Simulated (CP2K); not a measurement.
# C5H12Si (vinyltrimethylsilane) at PBE/DZVP-MOLOPT-SR-GTH (core potential)

Aim: the energy change on altering one bond length of C5H12Si (vinyltrimethylsilane) at PBE/DZVP-MOLOPT-SR-GTH (core potential), from 2 runs. 

Program for the calculation: CP2K 2026.2.

## (1) Starting point

C5H12Si: 18 atoms, total charge 0, spin state singlet. As SMILES, `C=C[Si](C)(C)C`. The coordinates come from a PBE0-D4/def2-TZVP relaxation. This is one conformer, not always the lowest.

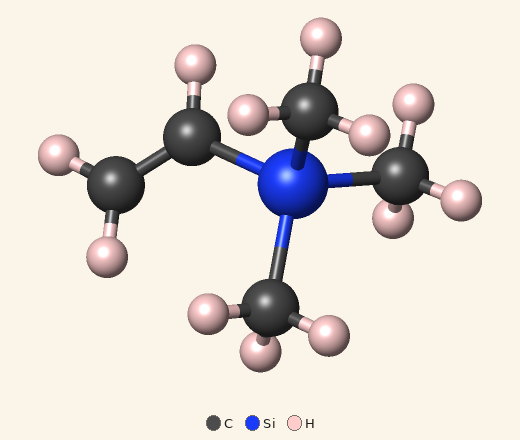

The structure, seen from a chosen angle (carbon dark grey, silicon blue, hydrogen pink).

## (2) A single-point energy at PBE/DZVP-MOLOPT-SR-GTH (core potential)

mol.inp

```
&GLOBAL
   PROJECT_NAME mol
   RUN_TYPE ENERGY
   PRINT_LEVEL MEDIUM
&END
&FORCE_EVAL
   METHOD Quickstep
   &DFT
      BASIS_SET_FILE_NAME BASIS_MOLOPT
      POTENTIAL_FILE_NAME GTH_POTENTIALS
      CHARGE 0
      MULTIPLICITY 1
      &QS
         METHOD GPW
         EPS_DEFAULT 1.0E-10
      &END
      ! plane-wave cutoff in Ry
      &MGRID
         CUTOFF 400
         REL_CUTOFF 50
         NGRIDS 4
      &END
      &POISSON
         PERIODIC NONE
         POISSON_SOLVER MULTIPOLE
      &END
      ! SCF settings
      &SCF
         SCF_GUESS ATOMIC
         EPS_SCF 1.0E-06
         MAX_SCF 150
         ADDED_MOS 5
         &DIAGONALIZATION
            ALGORITHM STANDARD
         &END
         &MIXING
            METHOD BROYDEN_MIXING
            ALPHA 0.3
            NBUFFER 8
         &END
      &END
      &XC
         &XC_FUNCTIONAL PBE
         &END
      &END
      &PRINT
         &MOMENTS
            PERIODIC F
            REFERENCE COM
            MAX_MOMENT 1
         &END
         &MO ON
            ENERGIES T
            OCCUPATION_NUMBERS T
            NDIGITS 6
            &EACH
               QS_SCF 0
            &END
            ADD_LAST NUMERIC
         &END
         &HIRSHFELD OFF
         &END
      &END
   &END
   ! atoms, cell and kinds
   &SUBSYS
      &CELL
         ABC [angstrom] 12.7 11.3 11.8
         PERIODIC NONE
      &END
      &COORD
         C     -2.463470    -0.560850     0.441110
         C     -1.600000     0.041460    -0.372240
         Si     0.250010     0.097990    -0.111240
         C      0.693770    -0.817270     1.461280
         C      0.791320     1.889350     0.012330
         C      1.095130    -0.702450    -1.581740
         H     -3.533840    -0.570330     0.252000
         H     -2.138230    -1.076560     1.340760
         H     -2.008990     0.536650    -1.254490
         H      0.218540    -0.365270     2.335650
         H      1.775050    -0.792910     1.621980
         H      0.389440    -1.865980     1.413780
         H      0.321910     2.383320     0.866720
         H      1.875770     1.963820     0.132240
         H      0.516990     2.446350    -0.887640
         H      0.807560    -1.752570    -1.676110
         H      0.825840    -0.197420    -2.513330
         H      2.183160    -0.657310    -1.481070
      &END
      &TOPOLOGY
         &CENTER_COORDINATES
         &END
      &END
      &KIND C
         BASIS_SET DZVP-MOLOPT-SR-GTH-q4
         POTENTIAL GTH-PBE-q4
      &END
      &KIND Si
         BASIS_SET DZVP-MOLOPT-SR-GTH-q4
         POTENTIAL GTH-PBE-q4
      &END
      &KIND H
         BASIS_SET DZVP-MOLOPT-SR-GTH-q1
         POTENTIAL GTH-PBE-q1
      &END
   &END
&END
```

Launch:

```console
$ OMP_NUM_THREADS=1 cp2k.psmp -i mol.inp > mol.out 2>&1
```

What it wrote:

```text
CP2K| version string:                                       CP2K version 2026.2
[...]
 GLOBAL| Method name                                                        CP2K
[...]
 GLOBAL| Run type                                                         ENERGY
[...]
 DFT| Spin restricted Kohn-Sham (RKS) calculation                            RKS
 DFT| Multiplicity                                                             1
[...]
 DFT| Charge                                                                   0
[...]
 FUNCTIONAL| PBE:
 QS| Method:                                                                 GPW
[...]
 QS| Density cutoff [a.u.]:                                                200.0
[...]
 QS| Relative density cutoff [a.u.]:                                        25.0
[...]
                             - Atoms:                                         18
[...]
                             - Spherical basis functions:                    138
[...]
 Number of electrons:                                                         36
[...]
     1 NoMix/Diag. 0.30E+00    2.3     1.34254267       -37.5529444924 -3.76E+01
[...]
    20 Broy./Diag. 0.30E+00    2.9     0.00000082       -39.5070305808  1.36E-06
  *** SCF run converged in    20 steps ***
[...]
  Overlap energy of the core charge distribution:               0.00000452522191
  Self energy of the core charge distribution:                -93.85871956839976
  Core Hamiltonian energy:                                     29.17729996596900
  Hartree energy:                                              39.45115491019174
  Exchange-correlation energy:                                -14.27677041380923
  Total energy:                                               -39.50703058082635
[...]
                     Mulliken Population Analysis
 #  Atom  Element  Kind  Atomic population                           Net charge
       1     C        1          4.117147                             -0.117147
       2     C        1          4.159531                             -0.159531
       3     Si       2          3.350558                              0.649442
       4     C        1          4.421944                             -0.421944
       5     C        1          4.419858                             -0.419858
       6     C        1          4.419872                             -0.419872
       7     H        3          0.943851                              0.056149
       8     H        3          0.949333                              0.050667
       9     H        3          0.938513                              0.061487
      10     H        3          0.920790                              0.079210
      11     H        3          0.919281                              0.080719
      12     H        3          0.920827                              0.079173
[...]
  Dipole moment [Debye]
    X=  0.1668370E+00 Y=  0.1262393E-01 Z=  0.1291546E-01  Total=      0.1678117
 ENERGY| Total FORCE_EVAL ( QS ) energy [hartree]            -39.507030580826346
[...]
```

Wall time 60 s (1 thread of Arm Neoverse V1, shared host); peak memory 2.2 GiB.

## (3) The distorted shape, same level

run.inp

```
&global
   project run
   run_type ENERGY
   print_level MEDIUM
&end global

&force_eval
   method Quickstep
   &dft
      basis_set_file_name BASIS_MOLOPT
      potential_file_name GTH_POTENTIALS
      ! Quickstep
      &qs
         method GPW
         eps_default 1.0E-10
      &end qs
      ! real-space grids
      &mgrid
         cutoff 400
         rel_cutoff 50
         ngrids 4
      &end mgrid
      ! cluster boundary conditions
      &poisson
         periodic NONE
         poisson_solver MULTIPOLE
      &end poisson
      &scf
         scf_guess ATOMIC
         eps_scf 1.0E-06
         max_scf 150
         added_mos 3
         &diagonalization
            algorithm STANDARD
         &end diagonalization
         &mixing
            method PULAY_MIXING
            alpha 0.4
            nbuffer 4
         &end mixing
      &end scf
      &xc
         &xc_functional PBE
         &end xc_functional
      &end xc
      &print
         &moments
            periodic F
            reference COM
            max_moment 1
         &end moments
         &mo ON
            energies T
            occupation_numbers T
            ndigits 6
            &each
               qs_scf 0
            &end each
            add_last NUMERIC
         &end mo
         &hirshfeld OFF
         &end hirshfeld
      &end print
   &end dft
   &subsys
      ! vacuum box
      &cell
         abc 12.7 12.6 11.8
         periodic NONE
      &end cell
      &coord
         UNIT bohr
         C     -3.9651726     1.3182465     0.9412896
         C     -2.3334508     2.4564474    -0.5957192
         Si     1.1625614     2.5632736    -0.1025006
         C      2.0011463     0.8336829     2.8691315
         C      2.1854891     5.9484534     0.1310128
         C      2.7596067     1.0506613    -2.8813429
         H     -5.9878788     1.3003319     0.5839235
         H     -3.3505581     0.3436958     2.6413817
         H     -3.1063299     3.3922209    -2.2629300
         H      1.1030917     1.6878391     4.5214513
         H      4.0444693     0.8797166     3.1728105
         H      0.7359349    -3.5261912     2.6716570
         H      1.2984327     6.8819215     1.7455759
         H      4.2348025     6.0891813     0.3576099
         H      1.6670805     7.0010309    -1.5696840
         H      2.2161782    -0.9337779    -3.0596764
         H      2.2507224     2.0050297    -4.6417929
         H      4.8156855     1.1359635    -2.6911042
      &end coord
      &topology
         &center_coordinates
         &end center_coordinates
      &end topology
      &kind C
         basis_set DZVP-MOLOPT-SR-GTH-q4
         potential GTH-PBE-q4
      &end kind
      &kind Si
         basis_set DZVP-MOLOPT-SR-GTH-q4
         potential GTH-PBE-q4
      &end kind
      &kind H
         basis_set DZVP-MOLOPT-SR-GTH-q1
         potential GTH-PBE-q1
      &end kind
   &end subsys
&end force_eval
```

Launch:

```console
$ OMP_NUM_THREADS=1 cp2k.psmp run.inp > run.out
```

What it wrote:

```text
CP2K| version string:                                       CP2K version 2026.2
[...]
 GLOBAL| Method name                                                        CP2K
[...]
 GLOBAL| Run type                                                         ENERGY
[...]
 DFT| Spin restricted Kohn-Sham (RKS) calculation                            RKS
 DFT| Multiplicity                                                             1
[...]
 DFT| Charge                                                                   0
[...]
 FUNCTIONAL| PBE:
 QS| Method:                                                                 GPW
[...]
 QS| Density cutoff [a.u.]:                                                200.0
[...]
 QS| Relative density cutoff [a.u.]:                                        25.0
[...]
                             - Atoms:                                         18
[...]
                             - Spherical basis functions:                    138
[...]
 Number of electrons:                                                         36
[...]
     1 NoMix/Diag. 0.40E+00    2.6     1.33984506       -37.4274174555 -3.74E+01
[...]
    32 Pulay/Diag. 0.40E+00    3.2     0.00000040       -39.3132888713 -7.24E-08
  *** SCF run converged in    32 steps ***
[...]
  Overlap energy of the core charge distribution:               0.00000423660971
  Self energy of the core charge distribution:                -93.85871956839976
  Core Hamiltonian energy:                                     28.96682653469857
  Hartree energy:                                              39.70630351859349
  Exchange-correlation energy:                                -14.12770359284545
  Total energy:                                               -39.31328887134344
[...]
                     Mulliken Population Analysis
 #  Atom  Element  Kind  Atomic population                           Net charge
       1     C        1          4.117873                             -0.117873
       2     C        1          4.159355                             -0.159355
       3     Si       2          3.440370                              0.559630
       4     C        1          4.348132                             -0.348132
       5     C        1          4.413110                             -0.413110
       6     C        1          4.417845                             -0.417845
       7     H        3          0.944816                              0.055184
       8     H        3          0.961298                              0.038702
       9     H        3          0.939244                              0.060756
      10     H        3          0.949381                              0.050619
      11     H        3          0.949131                              0.050869
      12     H        3          0.840972                              0.159028
[...]
  Dipole moment [Debye]
    X=  0.1672471E+00 Y= -0.2539873E+00 Z=  0.3641900E-01  Total=      0.3062801
 ENERGY| Total FORCE_EVAL ( QS ) energy [hartree]            -39.313288871343438
[...]
```

Run time: 1.7 min. Hardware: 1 thread of Arm Neoverse V1, shared host; peak memory 2 GiB.

## (4) Summary of results

Level: PBE/DZVP-MOLOPT-SR-GTH (core potential).

| quantity | value |
| --- | --- |
| first shape: total energy | -39.50703 Eh |
| first shape: dipole moment | 0.17 D |
| first shape: HOMO energy | -6.37 eV |
| first shape: LUMO energy | -0.94 eV |
| first shape: HOMO–LUMO gap | 5.43 eV |
| distorted shape: total energy | -39.31329 Eh |
| distorted shape: dipole moment | 0.31 D |
| distorted shape: HOMO energy | -5.65 eV |
| distorted shape: LUMO energy | -3.08 eV |
| distorted shape: HOMO–LUMO gap | 2.57 eV |
| energy change with the C4–H12 bond stretched from 1.093 to 2.405 Å | 5.272 eV |

In words: One bond (distorted shape) is far stretched, which a spin-restricted single reference describes badly; a broken-symmetry solution may lie lower. With the C4–H12 bond stretched from 1.093 to 2.405 Å the energy rises by 5.27 eV (509 kJ/mol). The first shape isn't relaxed at this level, so the change isn't measured from a minimum. A restricted reference can't describe the breaking bond well at this length.
